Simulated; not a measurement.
# Calculations on CH8SSi

**1. Relaxation**

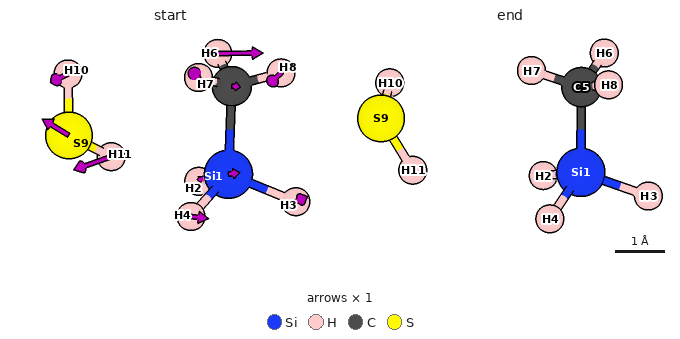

The structure of CH₈SSi before (left) and after (right) a relaxation, at one scale. The purple arrows give the displacements, at their true length.

A ball-and-stick model, seen at a tilt.

The run was meant to prepare an end point of a later path (reaction) calculation, from a guessed geometry; whether the relaxed structure still is that end point isn't judged here.

All numbers below come from an electronic-structure code, RKS PBE0/6-31G*.

The input:
```yaml
crystal:
  periodic: [false, false, false]
  atoms:
    - { symbol: Si, position_ang: [0.19126, -0.089299, -0.055744] }
    - { symbol: H, position_ang: [-0.005092, -0.058965, 1.404976] }
    - { symbol: H, position_ang: [1.667749, -0.128332, -0.281877] }
    - { symbol: H, position_ang: [-0.311849, 1.201742, -0.598016] }
    - { symbol: C, position_ang: [-0.631719, -1.594958, -0.843049] }
    - { symbol: H, position_ang: [-0.99955, -2.286519, -0.082859] }
    - { symbol: H, position_ang: [-1.481261, -1.293463, -1.454914] }
    - { symbol: H, position_ang: [0.075078, -2.137368, -1.473629] }
    - { symbol: S, position_ang: [-2.979233, 0.369407, 0.992183] }
    - { symbol: H, position_ang: [-3.431861, -0.869462, 1.282873] }
    - { symbol: H, position_ang: [-1.827121, 0.194415, 1.725955] }
basis:
  gaussian: { orbitals: "6-31G*" }
hamiltonian:
  xc: pbe0
relax:
  f_tol: 0.03
  max_steps: 50
```

Command:
```bash
dft run input.yaml --threads 1 --pin off --max-ram 2048MiB --backend cpu --events-out ev --progress --plain --runs-dir out
```

What changed between the two?

The energy falls by 0.217 eV in 18 accepted moves (21 points after the start). The largest force component goes from 0.81 to 0.012 eV/Å. The line search rejected the trial steps at points 4, 13, 18 of the run, counted from 0. The forces were under the threshold at step 9 (counted from 0), but the run went on from there. The largest move after the best rigid fit is that of H11, 1.00 Å. By element the largest moves are H 1.00 Å, S 0.68 Å, Si 0.27 Å, C 0.21 Å. Among the contacts that change: S9–H11 1.377 → 1.346 Å, Si1–H2 1.474 → 1.494 Å, Si1–C5 1.888 → 1.880 Å, S9–H10 1.351 → 1.346 Å. Among other motions, groups turn about Si1–C5 by about 50°.

**2. Relaxation**

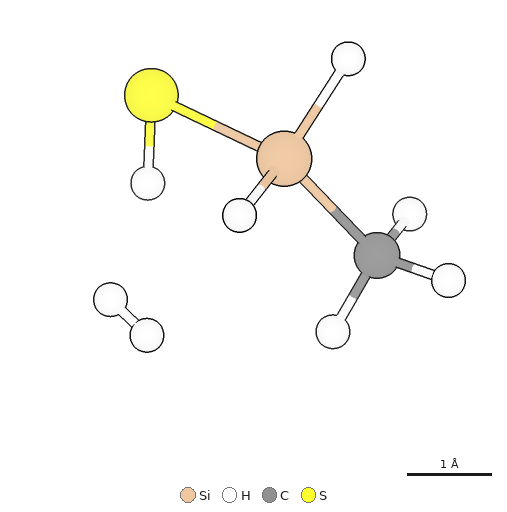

This is the input geometry for a relaxation of CH₈SSi. A ball-and-stick model, seen at a tilt.

The run was meant to prepare an end point of a later path (reaction) calculation, from a guessed geometry; whether the relaxed structure still is that end point isn't judged here.

Computed with an electronic-structure code, RKS PBE0/6-31G*.

Input
```yaml
crystal:
  periodic: [false, false, false]
  atoms:
    - { symbol: Si, position_ang: [-0.594358, 0.187563, -0.420699] }
    - { symbol: H, position_ang: [-0.246626, -0.789753, 2.040702] }
    - { symbol: H, position_ang: [0.623102, 0.444821, 0.395039] }
    - { symbol: H, position_ang: [-0.469006, 0.994814, -1.666064] }
    - { symbol: C, position_ang: [-0.754064, -1.636683, -0.832688] }
    - { symbol: H, position_ang: [-0.796147, -2.258611, 0.069054] }
    - { symbol: H, position_ang: [-1.652443, -1.830743, -1.428824] }
    - { symbol: H, position_ang: [0.115871, -1.954502, -1.417696] }
    - { symbol: S, position_ang: [-2.384858, 0.885689, 0.566425] }
    - { symbol: H, position_ang: [-2.733856, -0.296245, 1.106915] }
    - { symbol: H, position_ang: [-0.841215, -0.43915, 2.203735] }
basis:
  gaussian: { orbitals: "6-31G*" }
hamiltonian:
  xc: pbe0
relax:
  f_tol: 0.03
  max_steps: 50
```

Launched with:
```bash
dft run input.yaml --threads 1 --pin off --max-ram 2048MiB --backend cpu --events-out ev --progress --plain --runs-dir out
```

### Where does the relaxation end?

The atom that moves furthest after the best rigid fit is H11 (0.99 Å). Largest moves by element: H 0.99 Å, S 0.45 Å, Si 0.29 Å, C 0.23 Å. Some distances before and after: H2–H11 0.709 → 0.745 Å, Si1–S9 2.160 → 2.153 Å. Among the angles between lasting bonds that change: C5–Si1–S9 110.1° → 112.7°, H4–Si1–S9 106.1° → 103.5°. Among other motions, groups turn about Si1–S9 by about 35°. The energy falls by 5.96 kcal/mol in 8 accepted moves (9 points after the start). Largest force component: 1.3 eV/Å at the start, 0.023 eV/Å at the end. The line search rejected the trial step at point 5 of the run, counted from 0.

Final geometry:

```xyz
11

Si   -0.7158    0.1836   -0.6842
H    -0.2214   -1.0987    2.9100
H     0.4135    0.5019    0.2358
H    -0.5732    0.9896   -1.9263
C    -0.7349   -1.6532   -1.0655
H    -0.8615   -2.2499   -0.1554
H    -1.5548   -1.8964   -1.7481
H     0.2082   -1.9542   -1.5369
S    -2.5723    0.8775    0.1564
H    -2.5221    0.1157    1.2685
H    -0.5995   -0.5087    3.1617
```

After the run, drawn alike:

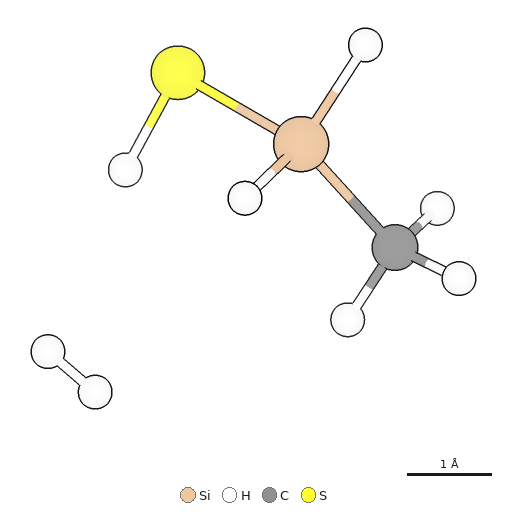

**3. Path**

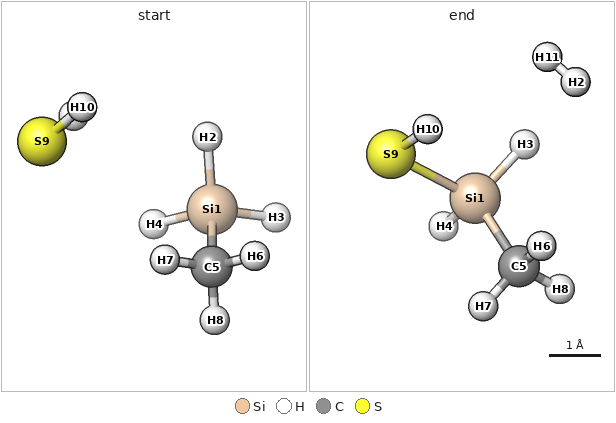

The two relaxed end points of a path for CH8SSi, made up at the start of CH6Si and H2S. The picture is a ball-and-stick view, seen from a free direction.

These are results of RKS PBE0/6-31G* in the program, not measurements.

Set-up: 9 movable images; climbing image; force threshold 0.05 eV/Å; iteration limit 40.

Start:
```xyz
11

Si    0.4123   -0.2275   -0.0598
H     0.0294   -0.1964    1.3845
H     1.8957   -0.3698   -0.1291
H     0.0472    1.0927   -0.6507
C    -0.4557   -1.6342   -0.9544
H    -0.1857   -2.6030   -0.5208
H    -1.5422   -1.5159   -0.8827
H    -0.1828   -1.6506   -2.0149
S    -3.6552    0.2707    1.0322
H    -3.5677   -0.7197    1.9388
H    -2.5290    0.8610    1.4728
```

End:
```xyz
11

Si   -0.7137    0.1840   -0.6832
H    -0.4202   -1.0118    2.9624
H     0.3121    0.5957    0.3174
H    -0.5295    0.9820   -1.9250
C    -0.5707   -1.6541   -1.0302
H    -0.7272   -2.2465   -0.1219
H    -1.3134   -1.9652   -1.7711
H     0.4264   -1.8917   -1.4195
S    -2.6769    0.7520   -0.0060
H    -2.6620    0.0104    1.1207
H    -0.8585   -0.4476    3.1722
```

Q: What barrier does the band find between them, and by what path?

A: The energy climbs by 2.24 eV to image 4 and then falls by 2.60 eV, so the end point sits at −0.36 eV. Breaking: S9–H11 (1.35 → 1.78 at the top → 3.85 Å), Si1–H2 (1.49 → 1.73 at the top → 3.85 Å). Forming: H2–H11 (2.77 → 0.92 at the top → 0.74 Å), Si1–S9 (4.24 → 2.55 at the top → 2.15 Å). The band converged in 30 iterations. The largest component of the band force went from 35 to 0.032 eV/Å. The climbing image converged on the top of the path. Its vibrational analysis gives one imaginary mode (1220i cm⁻¹), as a transition state must have.

Energies of the converged images:

| image | path (Å) | E (eV) |
| --- | --- | --- |
| 0 | 0.00 | 0.000 |
| 1 | 0.82 | 0.011 |
| 2 | 1.65 | 0.083 |
| 3 | 2.47 | 0.606 |
| 4 | 3.30 | 2.239 |
| 5 | 4.21 | 0.806 |
| 6 | 5.12 | -0.135 |
| 7 | 6.03 | -0.348 |
| 8 | 6.94 | -0.361 |
| 9 | 7.85 | -0.360 |
| 10 | 8.76 | -0.360 |

The geometry at the top of the path:

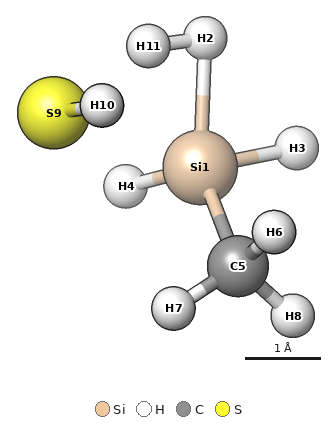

Limits of the set-up: the start holds two separate molecules, 2.8 Å apart at their closest, whose relative position is a soft coordinate and is computed without a dispersion correction.

Cost: 15 min on 1 thread of Arm Neoverse V1 (shared host), peak memory 0.14 GiB.
